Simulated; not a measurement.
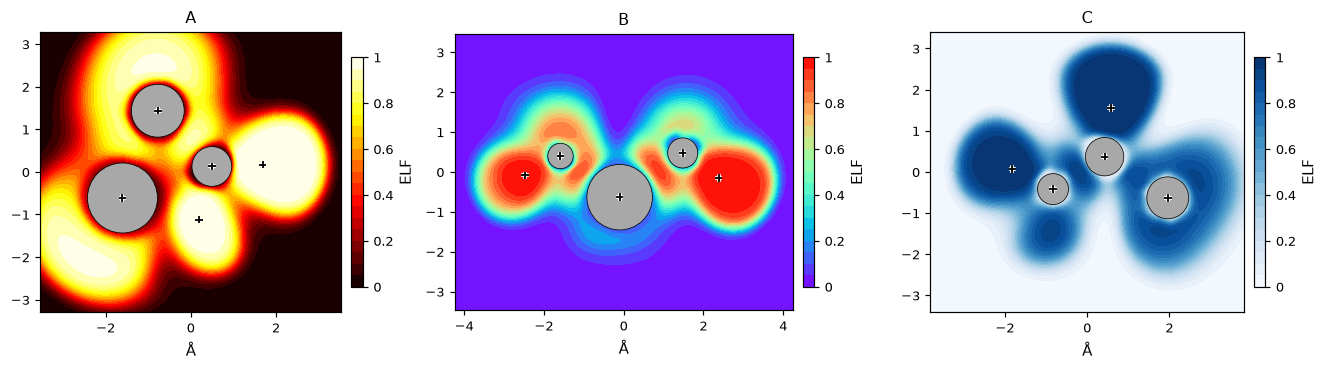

The electron localisation function of 3 systems, each on a plane through atoms (crosses mark nuclei in the plane; grey discs cover the cores).

The calculation used isolated molecule in a Gaussian basis; Kohn-Sham density functional theory, functional PBE0.

System 1: BGeH2P, the molecular plane. Geometry: PBE0-D4/def2-TZVP.

```yaml
atoms:
  - { symbol: B, position_ang: [-0.1463, -0.5781, -0.1071] }
  - { symbol: Ge, position_ang: [-0.7113, 1.5547, 0.1785] }
  - { symbol: P, position_ang: [-0.9060, -0.2018, 1.5061] }
  - { symbol: H, position_ang: [0.2649, -1.5912, -0.5804] }
  - { symbol: H, position_ang: [0.0443, 0.3188, -1.0012] }
```

System 2: CH3BClGa, the plane of atoms B2, C1 and H7. Geometry: r2SCAN-D4/def2-SVP.

```yaml
atoms:
  - { symbol: C, position_ang: [-0.1637, -0.8789, 0.2749] }
  - { symbol: B, position_ang: [-0.7673, 0.4708, 0.3753] }
  - { symbol: Cl, position_ang: [-1.1573, 1.0118, 2.0907] }
  - { symbol: Ga, position_ang: [1.2792, -0.3631, 1.8407] }
  - { symbol: H, position_ang: [-0.8085, 1.3520, -0.4435] }
  - { symbol: H, position_ang: [-0.5107, -1.6713, 0.9636] }
  - { symbol: H, position_ang: [0.2006, -1.2780, -0.6803] }
```

System 3: CH6FGeN, the plane of atoms Ge3, C1 and H5. Geometry: PBE0-D3(BJ)/def2-SVP.

```xyz
10

C    -0.8683    0.8075   -0.1478
F    -1.3885   -1.7664    1.1898
Ge   -0.7467   -0.1625    1.5173
N     0.9831   -0.2644    2.0517
H    -1.9019    0.7952   -0.5207
H    -0.2207    0.3382   -0.9026
H    -0.5495    1.8499   -0.0056
H    -1.5865    0.3709    2.6859
H     1.1514   -0.7299    2.9387
H     1.6418   -0.6121    1.3607
```

Q: Match each panel to its system.

A: Panel A is system 1, BGeH2P: the plane holds B, Ge, P and H. B–P (1.82 Å): the ELF peaks at about 0.90 between the atoms; a covalent bond. Panel B is system 3, CH6FGeN: the plane holds C, Ge, N and H. Ge–N (1.81 Å): the ELF peaks at about 0.85 in the valence shell of N, 0.7 Å from its nucleus, and is about 0.45 at the midpoint. Panel C is system 2, CH3BClGa: the plane holds C, B, Cl and H. C–B (1.48 Å): the ELF peaks at about 0.95 between the atoms (a covalent bond).

Timing: 3 timed runs behind this (inputs of 5 to 10 atoms) took 3.3 to 7.8 s of wall time each, on 2 threads of Arm Neoverse V1 or Arm Neoverse V2. Launch command: `dft run input.yaml --threads 2 --pin off --max-ram 4350MiB --events-out events.jsonl --progress --plain --runs-dir runs`. The hosts were shared with other jobs. The program was a development build.
